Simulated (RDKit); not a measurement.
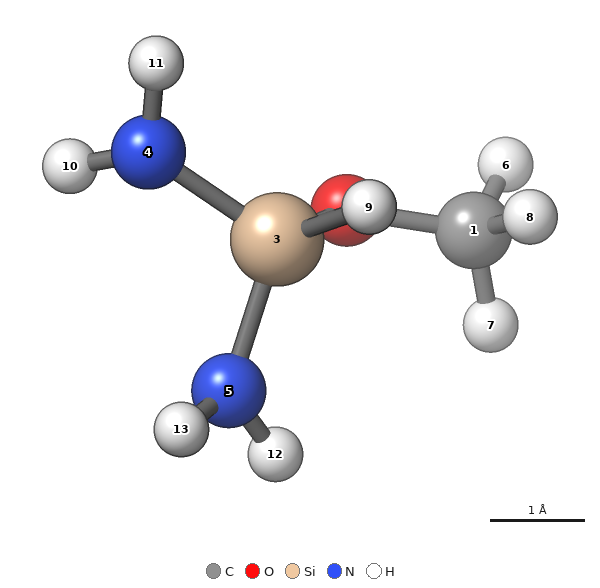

Fig. 1: The input geometry (ball-and-stick view, seen at a tilt; atoms are numbered from 1 in the order of the input). Bond lengths as drawn: C–H 1.09 to 1.10 Å, C–O 1.40 Å, H–N 1.01 Å, H–Si 1.49 Å, N–Si 1.70 to 1.71 Å and O–Si 1.65 Å.

**Geometry relaxation of CH₈N₂OSi**

- system: CH₈N₂OSi, SMILES CO[SiH](N)N
- method: UFF (RDKit 2026.09.1)

The geometry comes from this level: PBE0-D4/def2-TZVP.

### The input (job.py)
```python
# UFF minimise with RDKit
import json
import numpy as np
from rdkit import Chem
from rdkit.Chem import AllChem

molecule = Chem.MolFromMolFile("mol.sdf", removeHs=False)
symbols = [a.GetSymbol() for a in molecule.GetAtoms()]
start = molecule.GetConformer().GetPositions().copy()

ff = AllChem.UFFGetMoleculeForceField(molecule)
e0 = ff.CalcEnergy()
print(f"start   E = {e0:.5f} kcal/mol")
path, flag, n = [], 1, 0
while flag and n < 2000:
    flag = ff.Minimize(maxIts=20, forceTol=0.0001)
    n += 20
    path.append((n, ff.CalcEnergy(), molecule.GetConformer().GetPositions().tolist()))
    print(f"{n:5d}   E = {path[-1][1]:.5f} kcal/mol")
print("converged" if flag == 0 else "iteration limit reached")
final = molecule.GetConformer().GetPositions()
for a, p in zip(symbols, final):
    print(f"{a:<2} {p[0]:11.5f} {p[1]:11.5f} {p[2]:11.5f}")
print(f"energy gained {e0 - path[-1][1]:.4f} kcal/mol")
json.dump(dict(symbols=symbols, start=start.tolist(), start_energy=e0, energy=path[-1][1], final=final.tolist(), path=path, success=flag == 0), open("results.json", "w"))
```

### File mol.sdf
```

     RDKit          3D

 13 12  0  0  0  0  0  0  0  0999 V2000
   -1.7611    0.7412    0.8856 C   0  0  0  0  0  0  0  0  0  0  0  0
   -1.0722   -0.1682    0.0680 O   0  0  0  0  0  0  0  0  0  0  0  0
    0.5667   -0.2942    0.0014 Si  0  0  0  0  0  4  0  0  0  0  0  0
    1.1521   -1.8238   -0.4529 N   0  0  0  0  0  0  0  0  0  0  0  0
    1.0992    0.8037   -1.1926 N   0  0  0  0  0  0  0  0  0  0  0  0
   -2.7368    0.3201    1.1393 H   0  0  0  0  0  0  0  0  0  0  0  0
   -1.9253    1.6942    0.3686 H   0  0  0  0  0  0  0  0  0  0  0  0
   -1.2209    0.9453    1.8188 H   0  0  0  0  0  0  0  0  0  0  0  0
    1.0506   -0.0555    1.3922 H   0  0  0  0  0  0  0  0  0  0  0  0
    1.0404   -2.1481   -1.3999 H   0  0  0  0  0  0  0  0  0  0  0  0
    1.1699   -2.5852    0.2051 H   0  0  0  0  0  0  0  0  0  0  0  0
    0.5859    1.6466   -1.3860 H   0  0  0  0  0  0  0  0  0  0  0  0
    2.0722    0.8894   -1.4330 H   0  0  0  0  0  0  0  0  0  0  0  0
  2  1  1  0
  3  2  1  0
  4  3  1  0
  5  3  1  0
  6  1  1  0
  7  1  1  0
  8  1  1  0
  9  3  1  0
 10  4  1  0
 11  4  1  0
 12  5  1  0
 13  5  1  0
M  END
$$$$
```

Run on 1 thread of Arm Neoverse V2, 24 GiB of memory available, shared host.

Launched with:
```bash
python job.py
```

### What the program printed
```
start   E = 39.83693 kcal/mol
   20   E = 3.71284 kcal/mol
   40   E = 2.52128 kcal/mol
   60   E = 2.48247 kcal/mol
   80   E = 2.47415 kcal/mol
  100   E = 2.47225 kcal/mol
  120   E = 2.47122 kcal/mol
  140   E = 2.47074 kcal/mol
  160   E = 2.47054 kcal/mol
  180   E = 2.47041 kcal/mol
  200   E = 2.47036 kcal/mol
  220   E = 2.47035 kcal/mol
  240   E = 2.47035 kcal/mol
  260   E = 2.47034 kcal/mol
  280   E = 2.47034 kcal/mol
  300   E = 2.47034 kcal/mol
  320   E = 2.47034 kcal/mol
  340   E = 2.47034 kcal/mol
converged
C     -1.66776     0.61282     0.85567
O     -1.16205    -0.42701     0.05646
Si     0.55754    -0.25463    -0.06210
N      1.28508    -1.84910    -0.42051
N      0.95650     0.88560    -1.38258
H     -2.77024     0.50484     0.91379
H     -1.45865     1.61122     0.40968
H     -1.27643     0.55254     1.89619
H      1.12003     0.24808     1.20215
H      0.83146    -2.19814    -1.29413
H      0.99325    -2.49259     0.34859
H      0.61362     1.82616    -1.08555
H      1.99835     0.94570    -1.42305
energy gained 37.3666 kcal/mol
```

### Trajectory as extended XYZ (Å, eV, eV/Å), 17 frames, from step=20 to step=340
```
13
Properties=species:S:1:pos:R:3 step=20 energy=0.16100
C    -1.6733    0.6287    0.8354
O    -1.1660   -0.4440    0.0756
Si    0.5616   -0.2613   -0.0585
N     1.2681   -1.8593   -0.4410
N     0.9973    0.8863   -1.3706
H    -2.7691    0.4870    1.0496
H    -1.5601    1.6058    0.3024
H    -1.1880    0.6878    1.8386
H     1.1200    0.1826    1.2366
H     0.8617   -2.2167   -1.3407
H     0.9898   -2.5301    0.3098
H     0.5402    1.8107   -1.1368
H     2.0385    0.9880   -1.2857
13
Properties=species:S:1:pos:R:3 step=40 energy=0.10933
C    -1.6581    0.6306    0.8399
O    -1.1527   -0.4457    0.0895
Si    0.5659   -0.2750   -0.0439
N     1.2838   -1.8669   -0.4340
N     0.9522    0.8806   -1.3556
H    -2.7553    0.5000    0.9480
H    -1.4981    1.5994    0.3174
H    -1.2310    0.6528    1.8695
H     1.1420    0.2102    1.2230
H     0.8389   -2.1906   -1.3219
H     0.9850   -2.5277    0.3162
H     0.5565    1.8062   -1.0749
H     1.9915    0.9915   -1.3586
13
Properties=species:S:1:pos:R:3 step=60 energy=0.10765
C    -1.6663    0.6223    0.8464
O    -1.1592   -0.4470    0.0876
Si    0.5589   -0.2657   -0.0500
N     1.2907   -1.8533   -0.4319
N     0.9432    0.8878   -1.3640
H    -2.7673    0.5059    0.9245
H    -1.4752    1.6016    0.3534
H    -1.2632    0.6149    1.8845
H     1.1311    0.2259    1.2155
H     0.8376   -2.1921   -1.3095
H     1.0015   -2.5085    0.3268
H     0.6028    1.8269   -1.0558
H     1.9860    0.9468   -1.4130
13
Properties=species:S:1:pos:R:3 step=80 energy=0.10729
C    -1.6678    0.6201    0.8477
O    -1.1589   -0.4410    0.0792
Si    0.5593   -0.2625   -0.0518
N     1.2882   -1.8521   -0.4294
N     0.9453    0.8887   -1.3664
H    -2.7681    0.5007    0.9238
H    -1.4772    1.6036    0.3624
H    -1.2635    0.6029    1.8851
H     1.1296    0.2311    1.2132
H     0.8340   -2.1929   -1.3061
H     1.0004   -2.5047    0.3334
H     0.6126    1.8284   -1.0548
H     1.9868    0.9434   -1.4216
13
Properties=species:S:1:pos:R:3 step=100 energy=0.10721
C    -1.6691    0.6164    0.8512
O    -1.1611   -0.4370    0.0715
Si    0.5574   -0.2586   -0.0565
N     1.2885   -1.8490   -0.4267
N     0.9482    0.8891   -1.3729
H    -2.7706    0.5030    0.9182
H    -1.4696    1.6064    0.3825
H    -1.2719    0.5817    1.8906
H     1.1239    0.2380    1.2083
H     0.8317   -2.1951   -1.3000
H     1.0023   -2.4977    0.3397
H     0.6213    1.8313   -1.0621
H     1.9898    0.9370   -1.4292
13
Properties=species:S:1:pos:R:3 step=120 energy=0.10716
C    -1.6684    0.6159    0.8518
O    -1.1606   -0.4342    0.0676
Si    0.5580   -0.2581   -0.0573
N     1.2869   -1.8497   -0.4253
N     0.9500    0.8884   -1.3746
H    -2.7698    0.5021    0.9175
H    -1.4685    1.6076    0.3870
H    -1.2712    0.5758    1.8913
H     1.1238    0.2403    1.2072
H     0.8310   -2.1957   -1.2989
H     0.9991   -2.4970    0.3421
H     0.6186    1.8294   -1.0665
H     1.9917    0.9406   -1.4275
13
Properties=species:S:1:pos:R:3 step=140 energy=0.10714
C    -1.6679    0.6146    0.8531
O    -1.1612   -0.4320    0.0636
Si    0.5578   -0.2570   -0.0592
N     1.2864   -1.8495   -0.4234
N     0.9522    0.8875   -1.3777
H    -2.7698    0.5040    0.9156
H    -1.4630    1.6088    0.3959
H    -1.2735    0.5667    1.8932
H     1.1225    0.2432    1.2051
H     0.8315   -2.1969   -1.2969
H     0.9963   -2.4954    0.3446
H     0.6154    1.8280   -1.0743
H     1.9941    0.9435   -1.4250
13
Properties=species:S:1:pos:R:3 step=160 energy=0.10713
C    -1.6681    0.6144    0.8537
O    -1.1614   -0.4307    0.0620
Si    0.5578   -0.2564   -0.0597
N     1.2861   -1.8495   -0.4228
N     0.9534    0.8869   -1.3786
H    -2.7701    0.5036    0.9158
H    -1.4634    1.6094    0.3984
H    -1.2738    0.5645    1.8937
H     1.1220    0.2440    1.2047
H     0.8314   -2.1969   -1.2965
H     0.9961   -2.4951    0.3452
H     0.6155    1.8277   -1.0765
H     1.9952    0.9435   -1.4246
13
Properties=species:S:1:pos:R:3 step=180 energy=0.10713
C    -1.6679    0.6133    0.8551
O    -1.1620   -0.4285    0.0586
Si    0.5575   -0.2552   -0.0613
N     1.2854   -1.8490   -0.4213
N     0.9553    0.8860   -1.3814
H    -2.7703    0.5049    0.9140
H    -1.4593    1.6106    0.4063
H    -1.2762    0.5561    1.8957
H     1.1207    0.2468    1.2029
H     0.8316   -2.1977   -1.2949
H     0.9944   -2.4933    0.3474
H     0.6142    1.8267   -1.0829
H     1.9972    0.9448   -1.4236
13
Properties=species:S:1:pos:R:3 step=200 energy=0.10712
C    -1.6679    0.6132    0.8552
O    -1.1619   -0.4279    0.0579
Si    0.5576   -0.2551   -0.0614
N     1.2853   -1.8492   -0.4211
N     0.9557    0.8860   -1.3815
H    -2.7702    0.5045    0.9143
H    -1.4599    1.6108    0.4068
H    -1.2758    0.5556    1.8956
H     1.1206    0.2470    1.2028
H     0.8314   -2.1978   -1.2948
H     0.9941   -2.4933    0.3477
H     0.6142    1.8266   -1.0832
H     1.9975    0.9450   -1.4236
13
Properties=species:S:1:pos:R:3 step=220 energy=0.10712
C    -1.6678    0.6130    0.8554
O    -1.1620   -0.4276    0.0573
Si    0.5576   -0.2549   -0.0618
N     1.2853   -1.8491   -0.4209
N     0.9560    0.8858   -1.3820
H    -2.7702    0.5047    0.9141
H    -1.4592    1.6109    0.4080
H    -1.2761    0.5543    1.8959
H     1.1203    0.2474    1.2025
H     0.8315   -2.1980   -1.2945
H     0.9937   -2.4929    0.3481
H     0.6139    1.8264   -1.0843
H     1.9979    0.9454   -1.4232
13
Properties=species:S:1:pos:R:3 step=240 energy=0.10712
C    -1.6678    0.6130    0.8555
O    -1.1620   -0.4274    0.0571
Si    0.5576   -0.2548   -0.0618
N     1.2852   -1.8491   -0.4208
N     0.9562    0.8857   -1.3821
H    -2.7702    0.5047    0.9140
H    -1.4592    1.6111    0.4084
H    -1.2762    0.5539    1.8959
H     1.1202    0.2476    1.2024
H     0.8315   -2.1980   -1.2944
H     0.9936   -2.4929    0.3482
H     0.6138    1.8263   -1.0845
H     1.9980    0.9455   -1.4232
13
Properties=species:S:1:pos:R:3 step=260 energy=0.10712
C    -1.6678    0.6129    0.8556
O    -1.1620   -0.4272    0.0567
Si    0.5576   -0.2547   -0.0620
N     1.2852   -1.8491   -0.4206
N     0.9563    0.8857   -1.3824
H    -2.7702    0.5048    0.9139
H    -1.4588    1.6111    0.4092
H    -1.2763    0.5531    1.8961
H     1.1201    0.2479    1.2022
H     0.8315   -2.1981   -1.2942
H     0.9934   -2.4927    0.3484
H     0.6137    1.8262   -1.0851
H     1.9982    0.9456   -1.4231
13
Properties=species:S:1:pos:R:3 step=280 energy=0.10712
C    -1.6678    0.6129    0.8556
O    -1.1620   -0.4271    0.0566
Si    0.5575   -0.2547   -0.0620
N     1.2851   -1.8491   -0.4206
N     0.9564    0.8857   -1.3824
H    -2.7702    0.5048    0.9139
H    -1.4588    1.6112    0.4093
H    -1.2763    0.5530    1.8961
H     1.1201    0.2479    1.2022
H     0.8315   -2.1981   -1.2942
H     0.9933   -2.4927    0.3485
H     0.6137    1.8262   -1.0852
H     1.9982    0.9456   -1.4231
13
Properties=species:S:1:pos:R:3 step=300 energy=0.10712
C    -1.6678    0.6128    0.8557
O    -1.1621   -0.4270    0.0565
Si    0.5575   -0.2546   -0.0621
N     1.2851   -1.8491   -0.4205
N     0.9565    0.8856   -1.3826
H    -2.7702    0.5049    0.9138
H    -1.4586    1.6112    0.4097
H    -1.2764    0.5526    1.8962
H     1.1200    0.2481    1.2021
H     0.8315   -2.1981   -1.2941
H     0.9932   -2.4926    0.3486
H     0.6136    1.8262   -1.0855
H     1.9983    0.9457   -1.4231
13
Properties=species:S:1:pos:R:3 step=320 energy=0.10712
C    -1.6678    0.6128    0.8557
O    -1.1621   -0.4270    0.0565
Si    0.5575   -0.2546   -0.0621
N     1.2851   -1.8491   -0.4205
N     0.9565    0.8856   -1.3826
H    -2.7702    0.5048    0.9138
H    -1.4587    1.6112    0.4097
H    -1.2764    0.5525    1.8962
H     1.1200    0.2481    1.2022
H     0.8315   -2.1981   -1.2941
H     0.9932   -2.4926    0.3486
H     0.6136    1.8262   -1.0856
H     1.9984    0.9457   -1.4230
13
Properties=species:S:1:pos:R:3 step=340 energy=0.10712
C    -1.6678    0.6128    0.8557
O    -1.1621   -0.4270    0.0565
Si    0.5575   -0.2546   -0.0621
N     1.2851   -1.8491   -0.4205
N     0.9565    0.8856   -1.3826
H    -2.7702    0.5048    0.9138
H    -1.4587    1.6112    0.4097
H    -1.2764    0.5525    1.8962
H     1.1200    0.2481    1.2022
H     0.8315   -2.1981   -1.2941
H     0.9932   -2.4926    0.3486
H     0.6136    1.8262   -1.0856
H     1.9984    0.9457   -1.4230
```

### Key numbers

```tsv
quantity	value
outcome	converged
total energy	0.003937 hartree
peak memory	0.074 GiB
```

The RDKit run behind this (13 atoms in its input) needed 0.16 s of wall time on one thread of Arm Neoverse V2. The machine was shared with other jobs.
